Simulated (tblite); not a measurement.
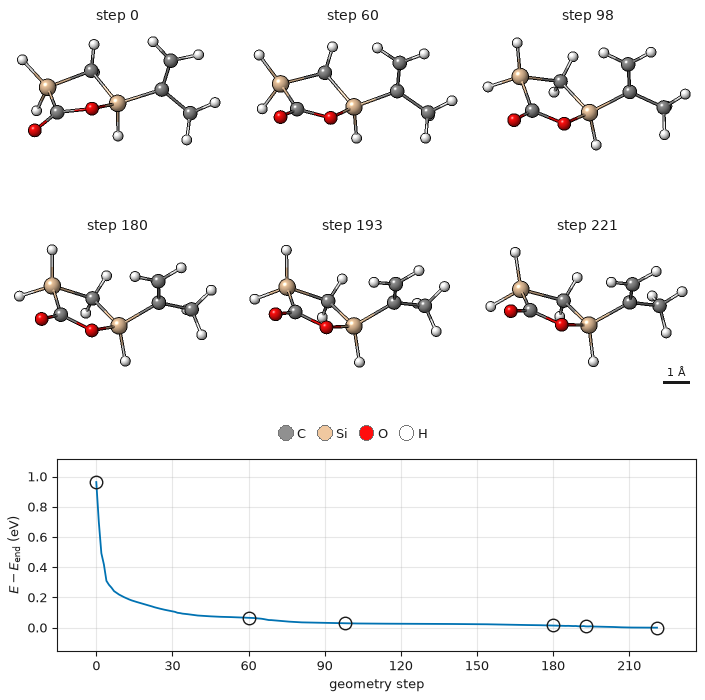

Frames of a relaxation of C5H10O2Si2, marked on the history of the run. A ball-and-stick model, seen at a tilt.

These are results of GFN2-xTB geometry optimisation, gas phase (tblite 0.8.0), not measurements. 

### What happens along the run?

Over 221 geometry steps the energy falls by 0.964 eV. An H atom moves most after the best rigid fit: 1.63 Å. Largest moves by element: H 1.63 Å, O 1.23 Å, C 0.93 Å, Si 0.46 Å. Among the contacts that change: C–Si 1.838 → 1.926 Å, O–Si 1.725 → 1.648 Å, C–O 1.277 → 1.201 Å, C–Si 1.818 → 1.882 Å. Among the angles between lasting bonds that change: Si–O–C 111.5° → 122.4°, H–C–H 113.7° → 106.0°, C–Si–H 106.7° → 114.2°. Among other motions, torsion angles change about C–Si by about 50°, O–Si by about 45°, C–Si by about 40°. From step 0 to 60: an O atom moves most (0.76 Å), energy −0.898 eV. From step 60 to 98: an H atom moves most (1.08 Å), energy −0.036 eV. From step 98 to 180: an H atom moves most (0.91 Å), energy −0.015 eV. From step 180 to 193: an H atom moves most (0.38 Å), energy −0.006 eV. From step 193 to 221: an H atom moves most (0.34 Å), energy −0.008 eV.

```csv
step,"E − E(0), eV"
0,0.0000
1,-0.2645
2,-0.4710
3,-0.5452
4,-0.6538
5,-0.6800
6,-0.6989
7,-0.7217
8,-0.7329
9,-0.7448
10,-0.7535
21,-0.8177
32,-0.8651
43,-0.8868
54,-0.8943
66,-0.9069
77,-0.9247
88,-0.9309
99,-0.9347
110,-0.9370
121,-0.9375
132,-0.9383
143,-0.9395
154,-0.9412
165,-0.9450
177,-0.9484
188,-0.9530
199,-0.9573
210,-0.9625
221,-0.9637
```

Time and hardware: the GFN2-xTB geometry optimisation behind this (19 atoms in its input) took 7.2 s of wall time on one thread of Intel Xeon at 2.5 GHz, with a peak memory of 0.18 GiB. The host was shared, so the time is rough.
